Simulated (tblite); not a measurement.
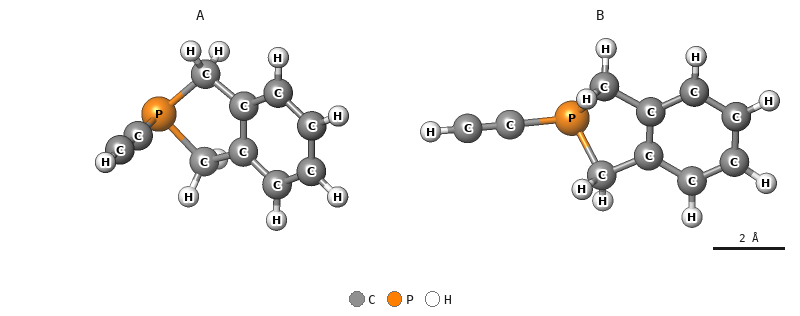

Two geometries of C$_{10}$H$_{9}$P, drawn at one scale. One is the start of a relaxation, the other its converged end. The picture is a ball-and-stick view, seen at a tilt.

All numbers below come from GFN2-xTB geometry optimisation, gas phase (tblite). 

**Which geometry has the lower energy?**

Structure A is the relaxed one. An H atom moves most after the best rigid fit: 3.29 Å. Largest moves by element: H 3.29 Å, C 2.31 Å, P 0.50 Å. Near-neighbour distances that change, for instance: C–C 1.326 → 1.392 Å, C–C 1.421 → 1.383 Å, C–C 1.358 → 1.386 Å, C–H 1.116 → 1.092 Å. Bond angles that change, for instance: C–P–C 112.0° → 96.2°, C–P–C 107.7° → 96.1°, H–C–H 116.4° → 107.7°. Groups turn about C–P by about 75°, C–P by about 75°, C–C by about 50°. The energy falls by 0.710 eV in 136 geometry steps.
